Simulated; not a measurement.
Al$_{4}$P$_{4}$O: geometry relaxation (part 1 of 4)

System: Al$_{4}$P$_{4}$O (slab, 9 atoms in the cell).
Method: DFT PBE+D3(BJ), scalar-relativistic, plane waves, PAW, PAW set soft_1, spin-polarised.

The input holds or restrains some coordinates. Forces given for the steps count only the free coordinates. Figures and captions count atoms from 1; the log counts them from 0 in places.

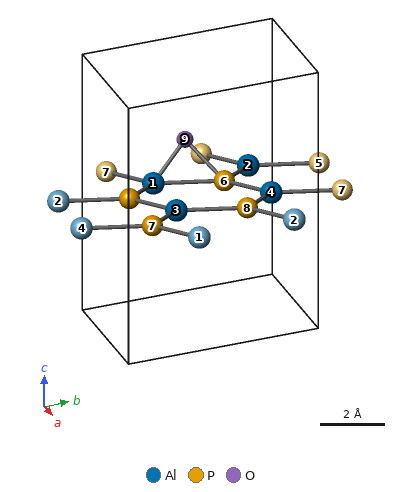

The structure as given in the input (ball-and-stick view of the cell of the calculation, with the vacuum cut short, seen slightly off an axis; neighbours outside the cell are drawn fainter; atoms are numbered from 1 in the order of the input). An atom can appear more than once, as a periodic image. Near neighbours in the periodic cell (some may lie outside the picture): Al has 1 O at 1.79 Å and 3 P at 2.27 Å; Al has 3 P at 2.27 Å; P has 3 Al at 2.27 Å; P has 3 Al at 2.27 Å and 1 O at 1.80 Å; O has 1 Al at 1.79 Å and 1 P at 1.80 Å.

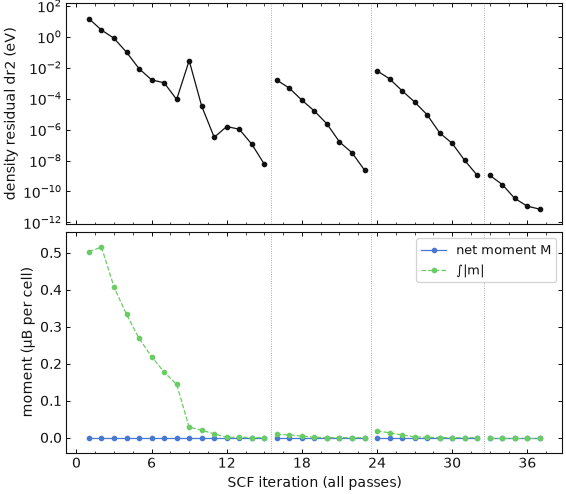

Convergence of the self-consistent field: density residual dr2 and magnetic moment against the SCF iteration. The dotted lines part the SCF passes of the relaxation: geometry steps, rejected trials and re-solves on a re-selected basis. The passes take 15, 8, 9 and 5 iterations. The net moment stays at 0.0 μB per cell, and ∫|m| falls to zero.

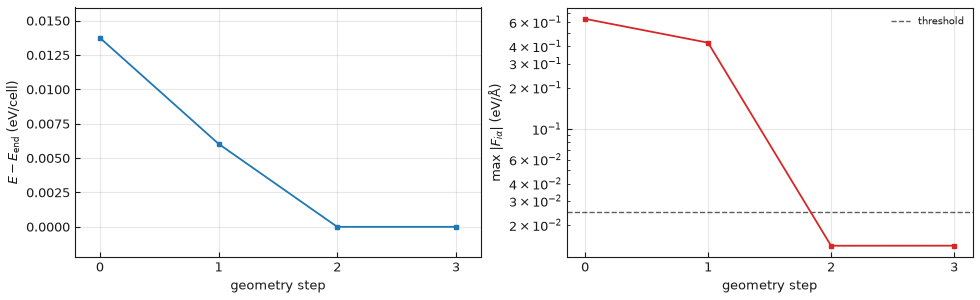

Progress of the restrained relaxation, step by step (the first geometry is step 0 here and step 1 in the log).

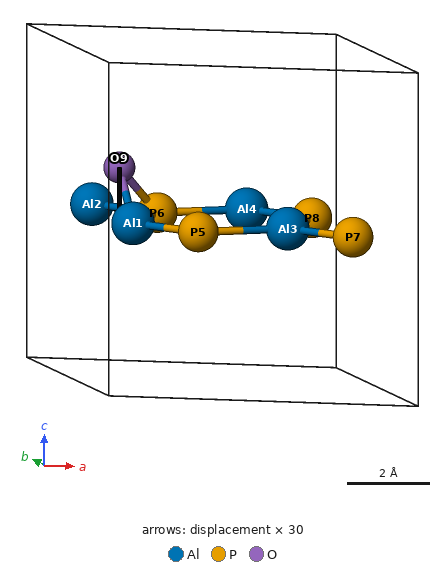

The starting structure with the displacements as black arrows, magnified 30 times (ball-and-stick view of the cell of the calculation, with the vacuum cut short, seen slightly off an axis). Over 3 geometry steps the energy falls by 13.8 meV per cell of the calculation. Largest force component: 0.64 eV/Å at the start, 0.014 eV/Å at the end. The atom that moves furthest is O9 (0.044 Å). P and Al stay in place. The lattice vectors keep their values. Among the contacts that change: P6–O9 1.798 → 1.768 Å, Al1–O9 1.792 → 1.762 Å. (Atoms are counted from 1 in the order of the input.)

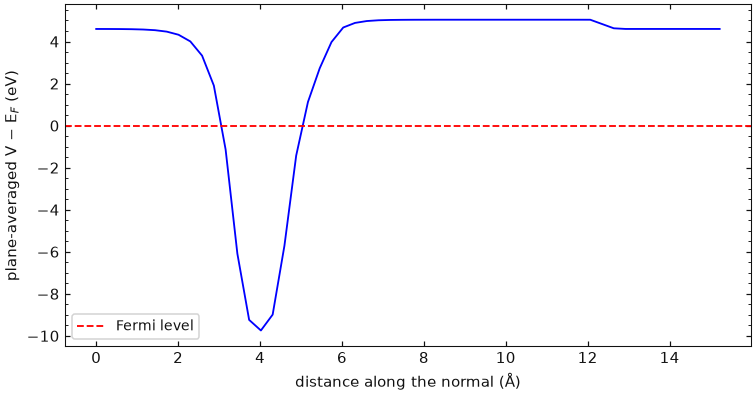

Plane average of the electrostatic potential energy of an electron across the cell, from the Fermi level. The vacuum level lies 5.04 eV above the Fermi level on the upper side and 4.60 eV on the lower.

These pictures come from the run below.

## Input
```yaml
crystal:
  lattice:
    - [7.8526127761, -1.0e-10, 0.0]
    - [-3.926306388, 6.8005621502, 0.0]
    - [0.0, 0.0, 15.5087561536]
  atoms:
    - { symbol: Al, position: [0.1666666667, 0.3333333333, 0.2584834086] }
    - { symbol: Al, position: [0.1666666667, 0.8333333333, 0.2584834086] }
    - { symbol: Al, position: [0.6666666667, 0.3333333333, 0.2584834086] }
    - { symbol: Al, position: [0.6666666667, 0.8333333333, 0.2584834086] }
    - { symbol: P, position: [0.3333333333, 0.1666666667, 0.2579188144] }
    - { symbol: P, position: [0.3333333333, 0.6666666667, 0.2579188144] }
    - { symbol: P, position: [0.8333333333, 0.1666666667, 0.2579188144] }
    - { symbol: P, position: [0.8333333333, 0.6666666667, 0.2579188144] }
    - { symbol: O, position: [0.1666666667, 0.5, 0.3373682549], spin: 2.0 }
basis:
  ecutwfc: 420
kpoints:
  mp_grid: { grid: [6, 6, 1] }
hamiltonian:
  xc: pbe
  pseudopotentials: { kind: paw, paw: { folder: soft_1 } }
  dispersion: d3bj
scf:
  occupations: { method: gaussian, width: 0.05 }
output:
  forces: true
  eigenvalues: true
  populations: true
magnetization:
  spin_polarized: true
relax:
  adjacent_minimum: "off"
  f_tol: 0.025
  max_steps: 16
  constraints: [{ sites: [0, 1, 2, 3, 4, 5, 6, 7] }, { sites: [8], fix: xy }]
efield:
  axis: 3
  dipole_correction: true
  ramp_width: 0.04
```

Run as:
```bash
dft run input.yaml --threads 1 --pin off --max-ram 3072MiB --backend cpu --events-out ev --progress --plain --runs-dir out
```

## Log
```
Engine: dft, x86_64-unknown-linux-gnu
Pseudopotentials: kind: paw
Pseudopotential: Al, paw, valence charge 3, recommended cutoff 420 eV (normal), [file]
Pseudopotential: P, paw, valence charge 5, recommended cutoff 420 eV (normal), [file]
Pseudopotential: O, paw, valence charge 6, recommended cutoff 420 eV (normal), [file]
Functional definition: PBE
  parameter kappa = 0.804
  parameter beta = 0.06672455060314922
  exchange = pbe_x(kappa = kappa, mu = beta*pi^2/3)
  correlation = pbe_c(beta = beta)
Crystal: 9 atoms, lattice volume = 828.201 Å³
Basis set: ecut = 420 eV, 16149 PW (Γ), exchange–correlation on 108×108×216 points (8 copies of the dense FFT grid, shifted against one another)
Bands: 29, of which v1, the nominal top of the filled ones, is band 19 counted from 1 (18 counted from 0)
Symmetry: 1 space group operations
k-points: 20 of 36 (time reversal used)
Non-local potential: Al, projectors of the file, l = 0: 2, l = 1: 2, l = 2: 1
Non-local potential: P, projectors of the file, l = 0: 2, l = 1: 2, l = 2: 1
Non-local potential: O, projectors of the file, l = 0: 2, l = 1: 2, l = 2: 1
PAW form: soft (Blöchl's): semilocal exchange-correlation on the pseudo side does not see the compensation charge
PAW one-centre angular grid: Al, 110 points (default); XC on 64 Gauss nodes
PAW one-centre angular grid: P, 110 points (default); XC on 64 Gauss nodes
PAW one-centre angular grid: O, 110 points (default); XC on 64 Gauss nodes
Initial density: superposition of atomic densities (neutral atoms: chi_scale 0, normalization atom)
Starting moments: Σ|m| = 2 μB on 1 of 9 sites
Initial wavefunctions: pseudopotential atomic-orbital guess
Functional: x = pbe(κ = 0.804, μ = 0.2195149727645171), c = pbe(β = 0.06672455060314922)
```

Run time: the PBE+D3(BJ) relaxation behind this (9 atoms in its input) took 3 min of wall time on one thread of AMD EPYC 9R45 (Zen 5), with a peak memory of 1.3 GiB. The host was shared with other jobs. The program was a development build.
